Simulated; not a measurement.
# Y/SnS2/Y: the effect of an inserted layer, part 5 of 6

The clean Y/SnS2/Y junction against two with a changed interface. Both electrodes are Y hcp(0001); the barrier is SnS2 1T layers (two layers in the relaxed core). In the first transport cell, after relaxation, the nearest pair of electrode and barrier is Y–S at 2.57 Å, along the normal, at the lower face and Y–S at 2.57 Å, along the normal, at the upper one. Added layers are forced onto the same net, whatever their own spacing. All share a net of side 3.68 Å, which strains the lower electrode by +0.5 % and the barrier by +0.0 %, against typed lattice constants near PBE's. The first steps treat the bulk electrodes alone.

PBE+D3(BJ) DFT, plane waves, PAW files (the session's first sound run).

So far, transmission at the Fermi level (a spin, zone mean): step 4 (T(E) of the junction, inserted clean, atomic planes in the barrier 6) 0.267; step 5 (conductance on a fine mesh, inserted clean, atomic planes in the barrier 6) 0.297.

### 7. Transmission over a wide range of energy, inserted 1 monolayer of Ag at the left face, gap between the electrodes 16.21 Å

This step: PBE DFT, plane waves, PAW files; ballistic transmission by layer matching between semi-infinite leads.

System of this step: Y/1 monolayer of Ag/SnS2/Y. The cell holds 29 atoms: 22 Y, 1 Ag, 4 S and 2 Sn. Cell: a = 3.680 Å, b = 3.680 Å, c = 85.895 Å, α = 90.0°, β = 90.0°, γ = 120.0°. Regions: left electrode, 11 atoms (11 Y); barrier, 7 atoms (1 Ag, 4 S and 2 Sn); right electrode, 11 atoms (11 Y). Vacuum lies along c.

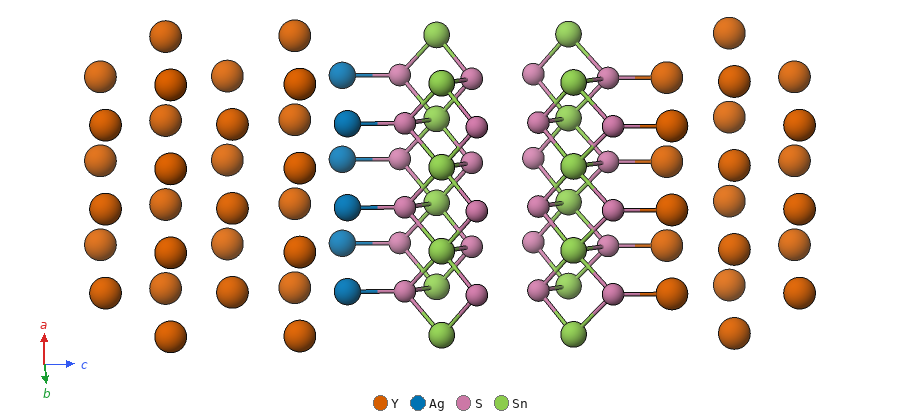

The cell of this step (yttrium orange, silver blue, sulfur pink, tin green). Drawn is a stretch of 30 Å of the 72 Å that the atoms span along c, seen along the normal of the ac plane, with neighbouring cells across it.

A wide window again for the changed junction, to set beside the clean one.

Contents of input.yaml:

```yaml
crystal:
  lattice:
    - [3.68, 0.0, 0.0]
    - [-1.84, 3.1869734859, 0.0]
    - [0.0, 0.0, 85.8951436126]
  atoms:
    - { symbol: "Y", position: [0.0, 0.0, 0.0814947121] }
    - { symbol: "Y", position: [0.33333333, 0.66666667, 0.1138361517] }
    - { symbol: "Y", position: [0.0, 0.0, 0.1461775914] }
    - { symbol: "Y", position: [0.33333333, 0.66666667, 0.178519031] }
    - { symbol: "Y", position: [0.0, 0.0, 0.2108604707] }
    - { symbol: "Y", position: [0.33333333, 0.66666667, 0.2432019103] }
    - { symbol: "Y", position: [0.0, 0.0, 0.2755433499] }
    - { symbol: "Y", position: [0.33333333, 0.66666667, 0.3078847896] }
    - { symbol: "Y", position: [0.0, 0.0, 0.3402262292] }
    - { symbol: "Y", position: [0.33333333, 0.66666667, 0.3725676689] }
    - { symbol: "Y", position: [0.0, 0.0, 0.4060473459] }
    - { symbol: Ag, position: [0.33333333, 0.66666667, 0.4311512335] }
    - { symbol: S, position: [0.33333333, 0.66666667, 0.4604009882] }
    - { symbol: Sn, position: [0.0, 0.0, 0.4783147988] }
    - { symbol: S, position: [0.66666667, 0.33333333, 0.4953309464] }
    - { symbol: S, position: [0.33333333, 0.66666667, 0.5284724168] }
    - { symbol: Sn, position: [0.0, 0.0, 0.5455117812] }
    - { symbol: S, position: [0.66666667, 0.33333333, 0.5647676904] }
    - { symbol: "Y", position: [0.66666667, 0.33333333, 0.5947297311] }
    - { symbol: "Y", position: [0.0, 0.0, 0.6274323311] }
    - { symbol: "Y", position: [0.66666667, 0.33333333, 0.6597737708] }
    - { symbol: "Y", position: [0.0, 0.0, 0.6921152104] }
    - { symbol: "Y", position: [0.66666667, 0.33333333, 0.7244566501] }
    - { symbol: "Y", position: [0.0, 0.0, 0.7567980897] }
    - { symbol: "Y", position: [0.66666667, 0.33333333, 0.7891395293] }
    - { symbol: "Y", position: [0.0, 0.0, 0.821480969] }
    - { symbol: "Y", position: [0.66666667, 0.33333333, 0.8538224086] }
    - { symbol: "Y", position: [0.0, 0.0, 0.8861638483] }
    - { symbol: "Y", position: [0.66666667, 0.33333333, 0.9185052879] }
kpoints:
  mp_grid: { grid: [8, 8, 1] }
scf:
  occupations: { method: fermi_dirac, width: 0.1 }
  max_iter: 150
hamiltonian:
  xc: pbe
output:
  transmission:
    kmesh: [12, 12]
    e_range: [-2, 3]
    de: 0.1
    leads: [[4, 6], [23, 25]]
  dos: { projected: true, e_range: [-6, 5], de: 0.05 }
  write_potential: true
  write_density: true
  volumetric_format: npy
  elf: true
```

Started as:

```
> dft run input.yaml --threads 4 --pin off --max-ram 10240MiB --backend cpu --events-out ev --progress --plain --runs-dir out
```

Numbers of over 12 decimals in the logs are rounded to 6 here.

What it wrote:

```text
[...]
Crystal: 29 atoms, lattice volume = 1007.384 Å³
Basis set: ecut = 420 eV, 19703 PW (Γ)
Bands: 188, of which v1, the nominal top of the filled ones, is band 157 counted from 1 (156 counted from 0)
Symmetry: 6 space group operations
[...]
k-points: 10 of 64 (time reversal used)
[...]
SCF iter   1: F=—  HF=-107920.609862 eV  |F-HF|=—  |Δ(HF+E_count)|=         —  Δρ=9.94e-3  dr2=7.76e2  ethr=1.77e-3  ⟨swp⟩=9.9  Hψ=8135  notcnv=0
[...]
SCF iter  11: F=-107919.594890 eV  HF=-107919.594890 eV  |F-HF|=3.88e-8  |Δ(HF+E_count)|=   8.29e-9  Δρ=8.94e-7  dr2=4.69e-8  ethr=3.19e-11  ⟨swp⟩=28.3  Hψ=6661  notcnv=0
SCF 1 converged in 11 iterations: F = -107919.594890 eV  dr2 = 4.69e-8
[...]
transmission: 162 of 1615 steps passed
transmission: 323 of 1615 steps passed
[...]
transmission: 1615 of 1615 steps passed
[...]
SCF converged after 11 iterations
Free energy (F): -107919.594890 eV
[...]
Internal energy: -107918.156637 eV  (E = F + TS)
E sigma→0 (E₀):  -107918.875763 eV
Entropy (-TS):   -1.438253 eV (-49.595 meV/atom)
Fermi energy:    7.665044 eV
[...]
--- Band table (eV; the first three rows and the last of 10) ---
  k-point 0: bands = [... 153 lower, 8.6482, 8.6584, 8.6844, 8.6965, 8.7773, 8.7877, 8.8083, 8.9341, ... 27 higher]
  k-point 1: bands = [... 153 lower, 8.2871, 8.3676, 8.3771, 8.4120, 8.4455, 8.5662, 8.6432, 8.6919, ... 27 higher]
  k-point 2: bands = [... 153 lower, 7.7001, 7.7713, 7.8405, 7.9278, 8.0071, 8.0101, 8.0221, 8.0554, ... 27 higher]
  k-point 9: bands = [... 153 lower, 7.3360, 7.3564, 7.3582, 7.3984, 7.4574, 7.5335, 7.5459, 7.5663, ... 27 higher]
--- Transmission ---
  basis      : 109 plane waves across, 85 finite elements along
  points     : 19, standing for a mesh of 12 x 12
[...]
channels       : 1.541667e0 a spin
[...]
slowest decay  : 0.1570 /Å at (0.1667, 0.0000)
[...]
channels       : 1.541667e0 a spin
[...]
slowest decay  : 0.1572 /Å at (0.1667, 0.0000)
  junction   : crystal 0 to crystal 1, 21.58 to 62.92 Å
    transmission   : 6.001845e-2 a spin
[...]
```

The job ended after 3.4 min (4 threads of Arm Neoverse V2, shared host; peak memory 4.5 GiB).

Numbers from this step:

```yaml
free_energy: -107919.5949 eV
fermi_energy: 7.665 eV
transmission_at_the_fermi_level_a_spin_zone_mean: 0.06002
channels_of_the_lower_lead: 1.542
channels_of_the_upper_lead: 1.542
potential_step_in_the_lower_lead: 10.3 meV
potential_step_in_the_upper_lead: 10.4 meV
```

One spin. Table of transmission, zone mean by energy, zero at the Fermi level:

| energy (eV) | transmission, zone mean |
| --- | --- |
| -2.00 | 0.113 |
| -1.90 | 0.124 |
| -1.60 | 0.00274 |
| -1.20 | 0.00168 |
| -0.80 | 5.6e-4 |
| -0.60 | 0.0734 |
| -0.50 | 0.0442 |
| -0.20 | 0.100 |
| -0.10 | 0.0679 |
| 0.00 | 0.0600 |
| 0.10 | 0.0716 |
| 0.30 | 0.0104 |
| 0.70 | 0.0339 |
| 0.90 | 0.0525 |
| 1.10 | 0.0324 |
| 1.50 | 0.0139 |
| 1.80 | 0.0250 |
| 2.20 | 0.00462 |
| 2.60 | 0.00297 |
| 3.00 | 0.00852 |

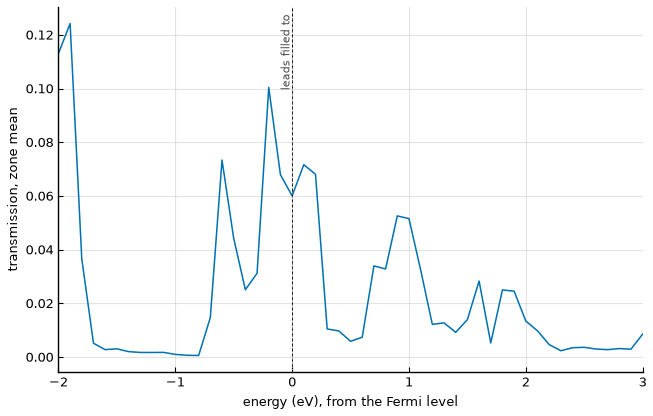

Transmission, zone mean against energy.

One spin. Table of open channels, zone mean, lower lead = upper lead by energy, zero at the Fermi level:

| energy (eV) | open channels, zone mean, lower lead = upper lead |
| --- | --- |
| -2.00 | 0.632 |
| -1.70 | 0.833 |
| -1.40 | 0.854 |
| -1.10 | 0.833 |
| -0.80 | 0.417 |
| -0.50 | 0.646 |
| -0.20 | 1.31 |
| 0.00 | 1.54 |
| 0.10 | 1.67 |
| 0.40 | 0.5 |
| 0.60 | 0.486 |
| 0.90 | 0.75 |
| 1.20 | 1.13 |
| 1.50 | 1.31 |
| 1.80 | 1.15 |
| 2.10 | 1.23 |
| 2.40 | 1.10 |
| 2.70 | 1.13 |
| 3.00 | 1.01 |

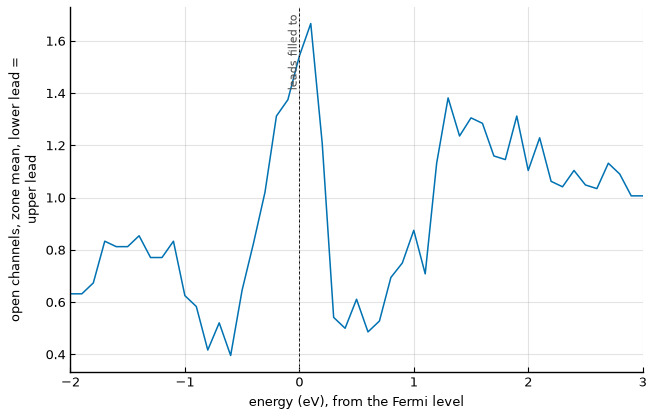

Open channels, zone mean, lower lead = upper lead, plotted against energy.

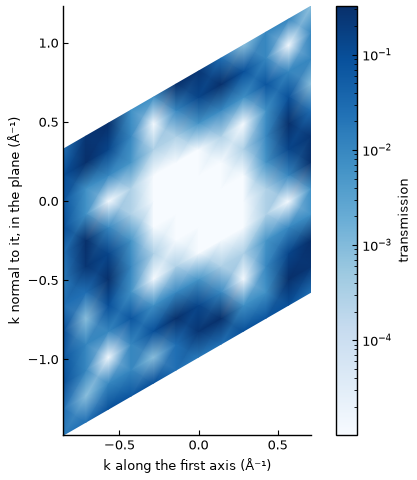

Transmission over k1 and k2. At 0.0000 eV from the Fermi level; zeros and values more than six decades under the largest are shown at that floor.

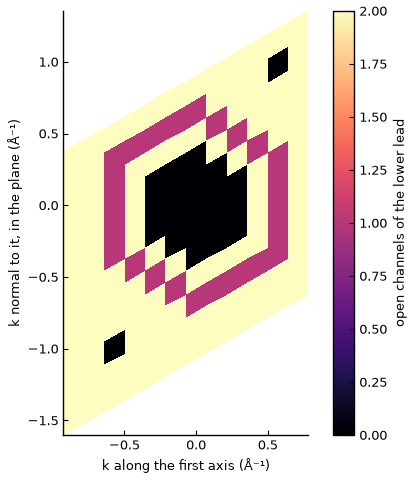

Open channels of the lower lead over k1 and k2. At 0.0000 eV from the Fermi level.

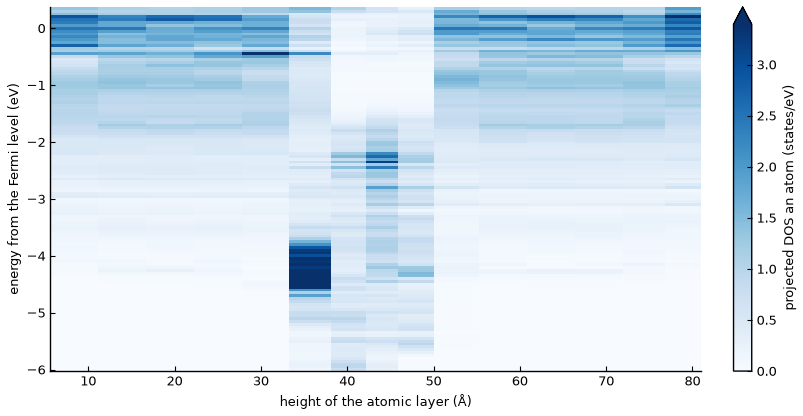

Projected DOS an atom over height of the atomic layer and energy from the Fermi level. Layers: Y Y Y Y Y Y Y Y Y Y Y Ag S Sn S S Sn S Y Y Y Y Y Y Y Y Y Y Y; projections on atoms miss part of the total, and the computed bands can run out at the top of the range; a column is the mean of 2 neighbouring layers, the last of those left over.

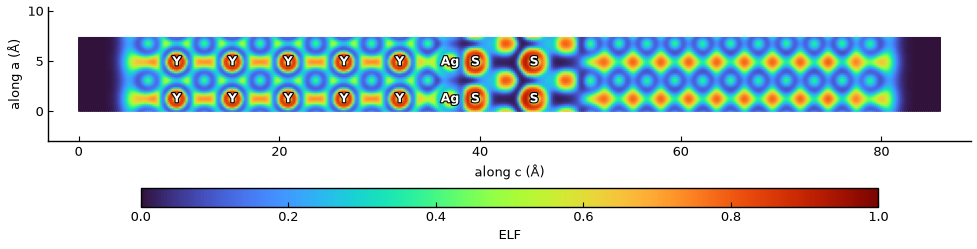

ELF in the ca plane at fractional y = 0.667, with atoms of Y and Ag and S within 0.2 Å of it. It is the smooth field of the valence electrons, not physical close to the nuclei.

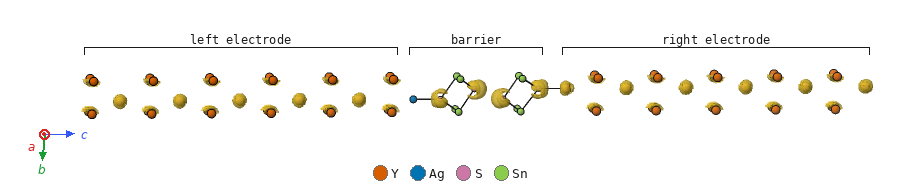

Surface of ELF = 0.84.

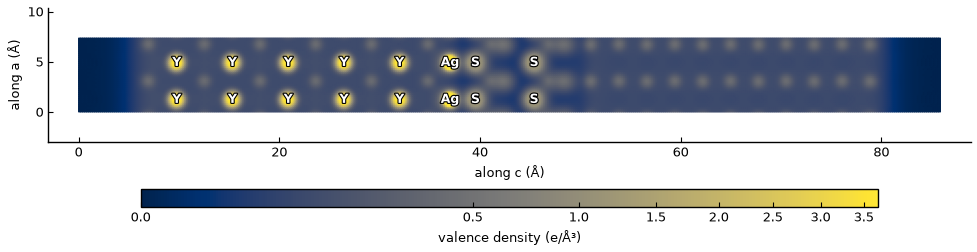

Valence density in the ca plane at fractional y = 0.667, with atoms of Y and Ag and S within 0.2 Å of it. It is the smooth field of the valence electrons, not physical close to the nuclei. The colour scale is stretched toward low values.

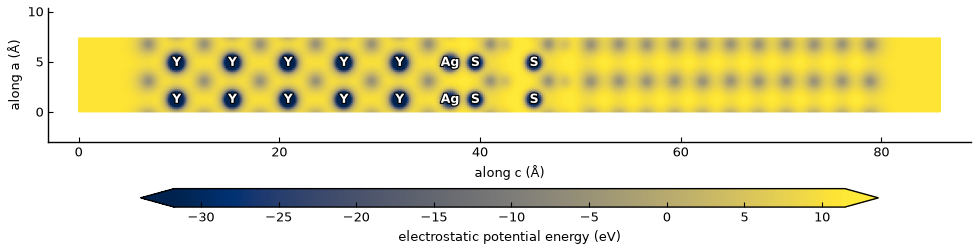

Electrostatic potential energy in the ca plane at fractional y = 0.667, with atoms of Y and Ag and S within 0.2 Å of it. With pseudopotentials it is smooth inside the atoms' cores, unlike the true potential.

At the Fermi level the transmission is 0.060, as a zone mean for one spin on this coarse mesh. In the worse lead the potential repeats within 10 meV, which the program lets pass.

### 8. Conductance, inserted 1 monolayer of Ag at the left face, gap between the electrodes 16.21 Å

The conductance of the changed junction, on the mesh and energies of the first conductance run.

input.yaml, as its differences from that of step 7:

```diff
@@ -44,10 +44,5 @@
   transmission:
-    kmesh: [12, 12]
-    e_range: [-2, 3]
-    de: 0.1
+    kmesh: [30, 30]
+    e_range: [-0.26, 0.27]
+    de: 0.0375
     leads: [[4, 6], [23, 25]]
-  dos: { projected: true, e_range: [-6, 5], de: 0.05 }
-  write_potential: true
-  write_density: true
-  volumetric_format: npy
-  elf: true
```

What it wrote:

```text
[...]
Crystal: 29 atoms, lattice volume = 1007.384 Å³
Basis set: ecut = 420 eV, 19703 PW (Γ)
Bands: 188, of which v1, the nominal top of the filled ones, is band 157 counted from 1 (156 counted from 0)
Symmetry: 6 space group operations
[...]
k-points: 10 of 64 (time reversal used)
[...]
SCF iter   1: F=—  HF=-107920.609862 eV  |F-HF|=—  |Δ(HF+E_count)|=         —  Δρ=9.94e-3  dr2=7.76e2  ethr=1.77e-3  ⟨swp⟩=9.9  Hψ=8135  notcnv=0
[...]
SCF iter  11: F=-107919.594890 eV  HF=-107919.594890 eV  |F-HF|=3.88e-8  |Δ(HF+E_count)|=   8.29e-9  Δρ=8.94e-7  dr2=4.69e-8  ethr=3.19e-11  ⟨swp⟩=28.3  Hψ=6661  notcnv=0
SCF 1 converged in 11 iterations: F = -107919.594890 eV  dr2 = 4.69e-8
[...]
transmission: 720 of 7098 steps passed
transmission: 1422 of 7098 steps passed
[...]
transmission: 7098 of 7098 steps passed
SCF converged after 11 iterations
Free energy (F): -107919.594890 eV
[...]
Internal energy: -107918.156637 eV  (E = F + TS)
E sigma→0 (E₀):  -107918.875763 eV
Entropy (-TS):   -1.438253 eV (-49.595 meV/atom)
Fermi energy:    7.665044 eV
[...]
--- Band table (eV; the first three rows and the last of 10) ---
  k-point 0: bands = [... 153 lower, 8.6482, 8.6584, 8.6844, 8.6965, 8.7773, 8.7877, 8.8083, 8.9341, ... 27 higher]
  k-point 1: bands = [... 153 lower, 8.2871, 8.3676, 8.3771, 8.4120, 8.4455, 8.5662, 8.6432, 8.6919, ... 27 higher]
  k-point 2: bands = [... 153 lower, 7.7001, 7.7713, 7.8405, 7.9278, 8.0071, 8.0101, 8.0221, 8.0554, ... 27 higher]
  k-point 9: bands = [... 153 lower, 7.3360, 7.3564, 7.3582, 7.3984, 7.4574, 7.5335, 7.5459, 7.5663, ... 27 higher]
--- Transmission ---
  basis      : 109 plane waves across, 78 finite elements along
  points     : 91, standing for a mesh of 30 x 30
[...]
filled         : 4.2 meV under the level at which it is neutral
    channels       : 1.513333e0 a spin
[...]
slowest decay  : 0.0424 /Å at (0.1667, 0.0667)
[...]
filled         : 4.8 meV under the level at which it is neutral
    channels       : 1.513333e0 a spin
[...]
slowest decay  : 0.0433 /Å at (0.1667, 0.0667)
  junction   : crystal 0 to crystal 1, 21.58 to 62.92 Å
    transmission   : 7.436770e-2 a spin
[...]
resistance     : 1.8985e-2 Ω µm² beyond half of each lead's own
```

Run time: 9.4 min. Hardware: 4 threads; peak memory 4.1 GiB; 26 min of CPU time.

Numbers from this step:

- transmission at the Fermi level (a spin, zone mean): 0.07437
- channels of the lower lead: 1.513
- channels of the upper lead: 1.513
- ballistic conductance of the upper lead: 9.88e14 S/m²
- junction conductance: 5.00e13 S/m²
- error estimates by source, in the log's order: 0.4, 0.1, 15.3, 17.3, 0.9 %
- resistance-area product beyond the leads: 0.01898 Ω um²

One spin. Table of transmission, zone mean by energy, zero at the Fermi level:

| energy (eV) | transmission, zone mean |
| --- | --- |
| -0.260 | 0.0620 |
| -0.223 | 0.0864 |
| -0.185 | 0.0810 |
| -0.147 | 0.0772 |
| -0.110 | 0.0859 |
| -0.072 | 0.0876 |
| -0.035 | 0.0810 |
| 0.003 | 0.0744 |
| 0.040 | 0.0690 |
| 0.077 | 0.0672 |
| 0.115 | 0.0713 |
| 0.152 | 0.0726 |
| 0.190 | 0.0677 |
| 0.228 | 0.0475 |
| 0.265 | 0.0270 |

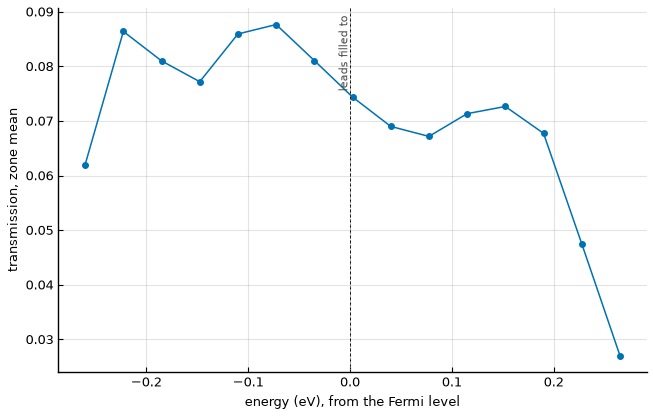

Transmission, zone mean, plotted against energy.

One spin. Table of open channels, zone mean by energy, zero at the Fermi level:

| energy (eV) | lower lead | upper lead |
| --- | --- | --- |
| -0.260 | 1.11 | 1.11 |
| -0.223 | 1.23 | 1.23 |
| -0.185 | 1.28 | 1.26 |
| -0.147 | 1.29 | 1.29 |
| -0.110 | 1.35 | 1.35 |
| -0.072 | 1.43 | 1.43 |
| -0.035 | 1.45 | 1.45 |
| 0.003 | 1.51 | 1.51 |
| 0.040 | 1.5 | 1.5 |
| 0.077 | 1.55 | 1.55 |
| 0.115 | 1.57 | 1.57 |
| 0.152 | 1.57 | 1.56 |
| 0.190 | 1.51 | 1.49 |
| 0.228 | 1.29 | 1.29 |
| 0.265 | 0.827 | 0.827 |

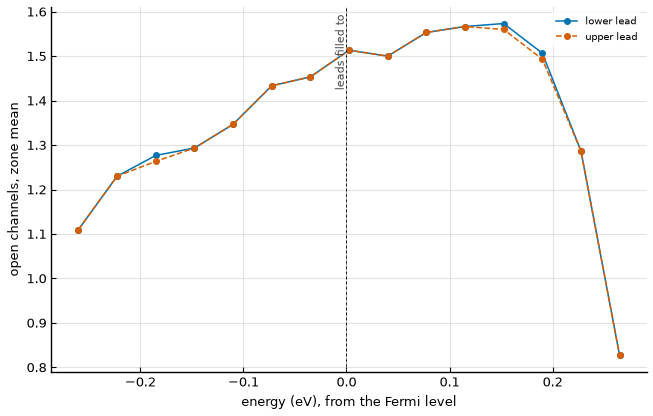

Open channels, zone mean, plotted against energy.

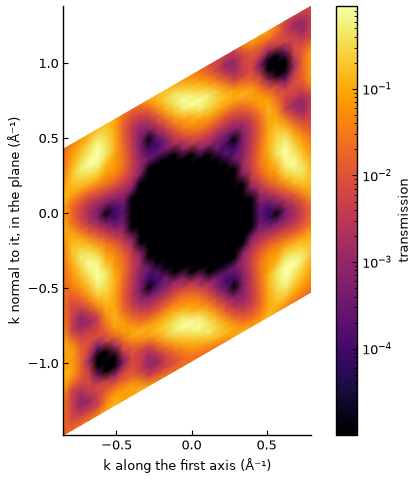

Transmission over k1 and k2. At 0.0025 eV from the Fermi level; zeros and values more than six decades under the largest are shown at that floor.

G = 5.0e13 S/m² (1/G = 0.0200 Ω µm²), 0.26 times the clean junction. The largest error estimate is 17 %, from the leads' potential steps. In the worse lead the potential repeats within 10 meV, which the program lets pass, though it still puts 17 % of error on the junction's conductance through them.

(Part 5 of 6 ends here.)

[Logs are printed without paths, hosts, clocks, repeated set-up lines and the standing remarks that a program may print on its own settings, such as how far it seeks lower states.]

[Hosts, paths, dates, database ids (printed as entryN), source tags and the programs' standing remarks are cut or masked in the printed files.]
